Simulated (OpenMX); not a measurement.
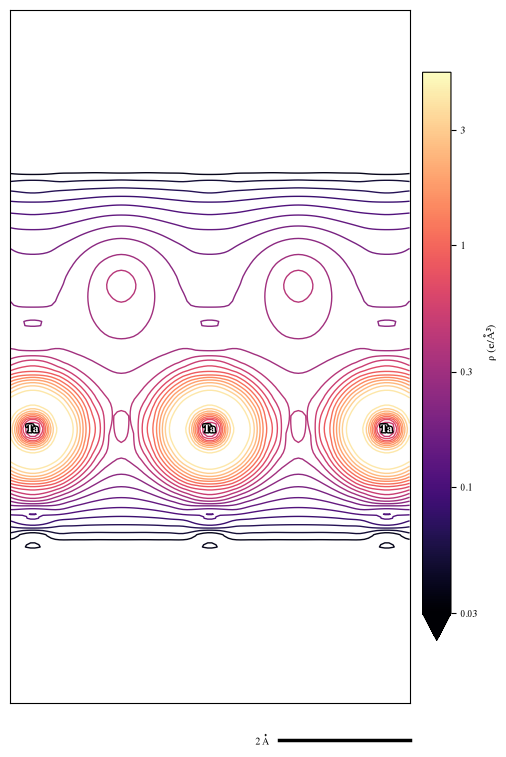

The picture shows: Ta. Valence pseudo-density on the (010) plane of the calculation cell, a cut from vacuum to vacuum.

Not relaxed (largest force 0.4 eV/Å).

Theory: Kohn-Sham DFT of a periodic cell, PBE, spin-orbit coupling, OpenMX 2013 PBE set (OpenMX).

In a pseudopotential calculation such maps are meaningful between the atoms, not at the nuclei.

```xyz
2
Lattice="2.7190 0.0000 0.0000 0.0000 2.7190 0.0000 0.0000 0.0000 28.4866" Properties=species:S:1:pos:R:3 pbc="T T T"
Ta    0.0000    1.3595    8.6212
Ta    1.3595    0.0000    6.3787
```

Describe what can be read from this map.

Answer. The plane passes through Ta nuclei. Ta–Ta (2.72 Å): the density is about 0.44 e/Å³ at the midpoint. The density dies away to nearly zero in the vacuum.

The PBE band structure with spin-orbit coupling behind this (2 atoms in its input) took 2.1 min (wall time) on one thread of AMD EPYC 9R45 (Zen 5). Launch command: `openmx Ta.dat -nt 1 > Ta.std`. The host was shared with other jobs.
